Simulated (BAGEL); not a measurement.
# triplet BCl3F− at 3 levels

Wanted: a comparison of 3 runs (ROHF/6-31G*, ROHF/def2-SVP, UHF/def2-SVP) of triplet BCl3F−. 

Program for the calculation: BAGEL 1.2.2.

## 1. The structure to begin with

BCl3F− has 5 atoms, charge -1, and is taken as a triplet. SMILES of the parent species: `F[B-](Cl)(Cl)Cl`. The shape comes from GFN2-xTB, which is rough for such elements, and wasn't checked as a minimum. That shape belongs to the parent species and isn't relaxed for this state.

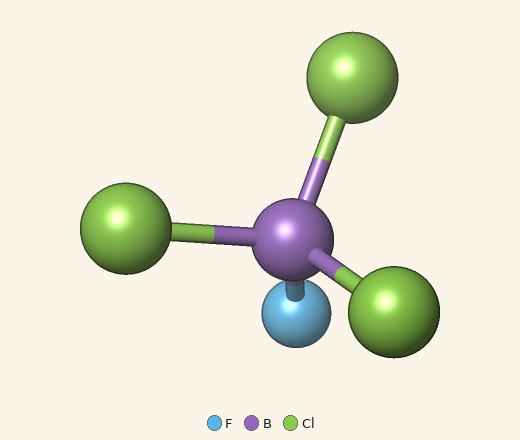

Viewed from a chosen angle; fluorine blue, boron purple, chlorine green.

## 2. A single-point energy at ROHF/6-31G(d) (density fitting with qzvpp-jkfit, spherical functions) (run 1)

Contents of calc.json:

```json
{ "bagel": [

{
  "title": "molecule",
  "basis": "6-31gs.json",
  "df_basis": "qzvpp-jkfit",
  "angstrom": true,
  "geometry": [
    { "atom": "F", "xyz": [       0.869080,      -0.917170,       0.738550 ] },
    { "atom": "B", "xyz": [       0.058880,      -0.062460,       0.047650 ] },
    { "atom": "Cl", "xyz": [      -1.256120,       0.596740,       1.187520 ] },
    { "atom": "Cl", "xyz": [      -0.741290,      -0.969790,      -1.360090 ] },
    { "atom": "Cl", "xyz": [       1.069450,       1.352680,      -0.613630 ] }
  ]
},

{
  "title": "rohf",
  "charge": -1,
  "nopen": 2
},

{
  "title": "print",
  "file": "orbitals.molden",
  "orbitals": true
}

]}
```

The basis set 6-31G* is read from a file made from the Basis Set Exchange's data (not shown).

Run with:

```console
BAGEL_NUM_THREADS=1 BAGEL calc.json > calc.out
```

Output:

```text
* using 1 threads per process

  ===============================================================
  ===============================================================

  *** Geometry ***

  { "atom" : "F", "xyz" : [      1.642323,     -1.733200,      1.395657 ] },
  { "atom" : "B", "xyz" : [      0.111267,     -0.118032,      0.090045 ] },
  { "atom" : "Cl", "xyz" : [     -2.373723,      1.127675,      2.244088 ] },
  { "atom" : "Cl", "xyz" : [     -1.400835,     -1.832637,     -2.570198 ] },
  { "atom" : "Cl", "xyz" : [      2.020968,      2.556195,     -1.159593 ] },

  Number of auxiliary basis functions:      536

  Since a DF basis is specified, we compute 2- and 3-index integrals:
    o Being stored without compression. Storage requirement is 0.029 GB

  Number of basis functions:       82
  Number of electrons      :       65

    * METHOD: MOLECULE                             0.29

  *** Open-shell HF ***

  === Nuclear Repulsion ===
   332.8466766716

      * DIIS with orbital gradients will be used.

  === ROHF iteration (6-31gs.json) ===
      0      -1502.30311765          0.02562205           0.24
      1      -1502.40173951          0.01648692           0.21
      2      -1502.42855395          0.00954444           0.21
      3      -1502.44129288          0.00095584           0.22
      4      -1502.44305535          0.00047530           0.21
      5      -1502.44366615          0.00025104           0.21
      6      -1502.44394390          0.00019194           0.24
      7      -1502.44407444          0.00021727           0.22
      8      -1502.44386379          0.00012913           0.22
      9      -1502.44375807          0.00004902           0.21
     10      -1502.44376352          0.00002811           0.21
     11      -1502.44376686          0.00002818           0.21
     12      -1502.44376858          0.00002991           0.21
     13      -1502.44376285          0.00001451           0.22
     14      -1502.44376242          0.00001022           0.21
     15      -1502.44376237          0.00000599           0.22
[... 27 lines of this table left out ...]
     43      -1502.44376258          0.00000003           0.22
     44      -1502.44376258          0.00000003           0.22
     45      -1502.44376258          0.00000003           0.22
     46      -1502.44376258          0.00000003           0.22
     47      -1502.44376258          0.00000003           0.22
     48      -1502.44376258          0.00000003           0.22
     49      -1502.44376258          0.00000002           0.22
     50      -1502.44376258          0.00000001           0.22
    * SCF iteration converged.

    * S^2 (ROHF) is 2.0000

    * Permanent dipole moment:
           (   -0.038904,     0.067960,    -0.017179) a.u.

    * METHOD: ROHF                                11.42

    * METHOD: PRINT                                0.01

  ===============================================================
```

Wall time 12 s (1 thread of Intel Xeon Platinum 8488C (Sapphire Rapids), shared host); peak memory 0.13 GiB.

## 3. The energy at ROHF/def2-SVP (density fitting with qzvpp-jkfit) (run 2)

Contents of hf.json:

```json
{ "bagel": [

{
  "title": "molecule",
  "basis": "svp",
  "df_basis": "qzvpp-jkfit",
  "angstrom": "true",
  "geometry": [
    { "atom": "F", "xyz": [    0.869080,   -0.917170,    0.738550 ] },
    { "atom": "B", "xyz": [    0.058880,   -0.062460,    0.047650 ] },
    { "atom": "Cl", "xyz": [   -1.256120,    0.596740,    1.187520 ] },
    { "atom": "Cl", "xyz": [   -0.741290,   -0.969790,   -1.360090 ] },
    { "atom": "Cl", "xyz": [    1.069450,    1.352680,   -0.613630 ] }
  ]
},
{
  "title": "rohf",
  "charge": -1,
  "nopen": 2
},
{
  "title": "print",
  "file": "orbitals.molden",
  "orbitals": "true"
}

]}
```

Run with:

```console
BAGEL_NUM_THREADS=1 BAGEL hf.json > hf.out
```

Output:

```text
* using 1 threads per process

  ===============================================================
  ===============================================================

  *** Geometry ***

  { "atom" : "F", "xyz" : [      1.642323,     -1.733200,      1.395657 ] },
  { "atom" : "B", "xyz" : [      0.111267,     -0.118032,      0.090045 ] },
  { "atom" : "Cl", "xyz" : [     -2.373723,      1.127675,      2.244088 ] },
  { "atom" : "Cl", "xyz" : [     -1.400835,     -1.832637,     -2.570198 ] },
  { "atom" : "Cl", "xyz" : [      2.020968,      2.556195,     -1.159593 ] },

  Number of auxiliary basis functions:      536

  Since a DF basis is specified, we compute 2- and 3-index integrals:
    o Being stored without compression. Storage requirement is 0.029 GB

  Number of basis functions:       82
  Number of electrons      :       65

    * METHOD: MOLECULE                             0.24

  *** Open-shell HF ***

  === Nuclear Repulsion ===
   332.8466766716

      * DIIS with orbital gradients will be used.

  === ROHF iteration (svp) ===
      0      -1501.77301009          0.02660824           0.23
      1      -1501.87601094          0.01787689           0.23
      2      -1501.91014308          0.01034850           0.24
      3      -1501.92735786          0.00122180           0.21
      4      -1501.93120774          0.00069249           0.21
      5      -1501.93299476          0.00036493           0.21
      6      -1501.93373141          0.00027287           0.21
      7      -1501.93398461          0.00030309           0.23
      8      -1501.93361593          0.00019673           0.22
      9      -1501.93345061          0.00009313           0.22
     10      -1501.93346137          0.00005654           0.21
     11      -1501.93347441          0.00005593           0.22
     12      -1501.93347389          0.00005900           0.21
     13      -1501.93345886          0.00004062           0.23
     14      -1501.93345453          0.00002581           0.22
     15      -1501.93345612          0.00001317           0.21
[... 46 lines of this table left out ...]
     62      -1501.93345429          0.00000003           0.21
     63      -1501.93345429          0.00000004           0.21
     64      -1501.93345429          0.00000002           0.21
     65      -1501.93345429          0.00000002           0.21
     66      -1501.93345429          0.00000002           0.22
     67      -1501.93345429          0.00000001           0.22
     68      -1501.93345429          0.00000001           0.22
     69      -1501.93345429          0.00000001           0.22
    * SCF iteration converged.

    * S^2 (ROHF) is 2.0000

    * Permanent dipole moment:
           (    0.111657,    -0.086390,     0.111321) a.u.

    * METHOD: ROHF                                15.20

    * METHOD: PRINT                                0.01

  ===============================================================
```

Wall time 16 s (1 thread of Intel Xeon Platinum 8488C (Sapphire Rapids), shared host); peak memory 0.14 GiB.

## 4. A single-point energy at UHF/def2-SVP (density fitting with qzvpp-jkfit) (run 3)

Contents of input.json:

```json
{ "bagel" : [

{
  "title" : "molecule",
  "basis" : "svp",
  "df_basis" : "qzvpp-jkfit",
  "angstrom" : true,
  "geometry" : [
    { "atom" : "F", "xyz" : [    0.869080,   -0.917170,    0.738550 ] },
    { "atom" : "B", "xyz" : [    0.058880,   -0.062460,    0.047650 ] },
    { "atom" : "Cl", "xyz" : [   -1.256120,    0.596740,    1.187520 ] },
    { "atom" : "Cl", "xyz" : [   -0.741290,   -0.969790,   -1.360090 ] },
    { "atom" : "Cl", "xyz" : [    1.069450,    1.352680,   -0.613630 ] }
  ]
},
{
  "title" : "uhf",
  "charge" : -1,
  "nopen" : 2
},
{
  "title" : "print",
  "file" : "orbitals.molden",
  "orbitals" : true
}

]}
```

Run with:

```console
BAGEL_NUM_THREADS=1 BAGEL input.json > input.out
```

Output:

```text
* using 1 threads per process

  ===============================================================
  ===============================================================

  *** Geometry ***

  { "atom" : "F", "xyz" : [      1.642323,     -1.733200,      1.395657 ] },
  { "atom" : "B", "xyz" : [      0.111267,     -0.118032,      0.090045 ] },
  { "atom" : "Cl", "xyz" : [     -2.373723,      1.127675,      2.244088 ] },
  { "atom" : "Cl", "xyz" : [     -1.400835,     -1.832637,     -2.570198 ] },
  { "atom" : "Cl", "xyz" : [      2.020968,      2.556195,     -1.159593 ] },

  Number of auxiliary basis functions:      536

  Since a DF basis is specified, we compute 2- and 3-index integrals:
    o Being stored without compression. Storage requirement is 0.029 GB

  Number of basis functions:       82
  Number of electrons      :       65

    * METHOD: MOLECULE                             0.24

  *** Open-shell HF ***

  === Nuclear Repulsion ===
   332.8466766716

      * DIIS with orbital gradients will be used.

  === UHF iteration (svp) ===
      0      -1501.77301009          0.02660824           0.23
      1      -1501.88320459          0.01786866           0.22
      2      -1501.91856926          0.01034547           0.23
      3      -1501.93587284          0.00120278           0.21
      4      -1501.93986266          0.00068338           0.22
      5      -1501.94160993          0.00035642           0.21
      6      -1501.94229728          0.00025390           0.23
      7      -1501.94250324          0.00027887           0.23
      8      -1501.94222135          0.00020899           0.21
      9      -1501.94201508          0.00008371           0.21
     10      -1501.94202303          0.00004503           0.20
     11      -1501.94203026          0.00004015           0.21
     12      -1501.94203439          0.00004513           0.21
     13      -1501.94202311          0.00002776           0.21
     14      -1501.94202224          0.00001435           0.21
     15      -1501.94202306          0.00001294           0.21
[... 65 lines of this table left out ...]
     81      -1501.94202266          0.00000003           0.21
     82      -1501.94202266          0.00000003           0.21
     83      -1501.94202266          0.00000003           0.20
     84      -1501.94202266          0.00000003           0.20
     85      -1501.94202266          0.00000003           0.20
     86      -1501.94202266          0.00000002           0.20
     87      -1501.94202266          0.00000002           0.21
     88      -1501.94202266          0.00000001           0.20
    * SCF iteration converged.

    * S^2 (UHF) is 2.0230

    * Permanent dipole moment:
           (    0.113946,    -0.088933,     0.112440) a.u.

    * METHOD: UHF                                 18.74

    * METHOD: PRINT                                0.01

  ===============================================================
```

It took 20 s on 1 thread of Intel Xeon Platinum 8488C (Sapphire Rapids), shared host; peak memory 0.14 GiB.

## 5. The series

| run | level | energy (Eh) | ⟨S²⟩ | wall time |
| --- | --- | --- | --- | --- |
| 1 | ROHF/6-31G* (density fitting with qzvpp-jkfit, spherical functions) | -1502.443763 | 2.000 | 12 s |
| 2 | ROHF/def2-SVP (density fitting with qzvpp-jkfit) | -1501.933454 | 2.000 | 16 s |
| 3 | UHF/def2-SVP (density fitting with qzvpp-jkfit) | -1501.942023 | 2.023 | 20 s |

## 6. What came out

| quantity | value |
| --- | --- |
| run 3: total energy | -1501.94202 Eh |
| run 3: ⟨S²⟩ | 2.023 |

In words: All runs together took 48 s, the longest 20 s.
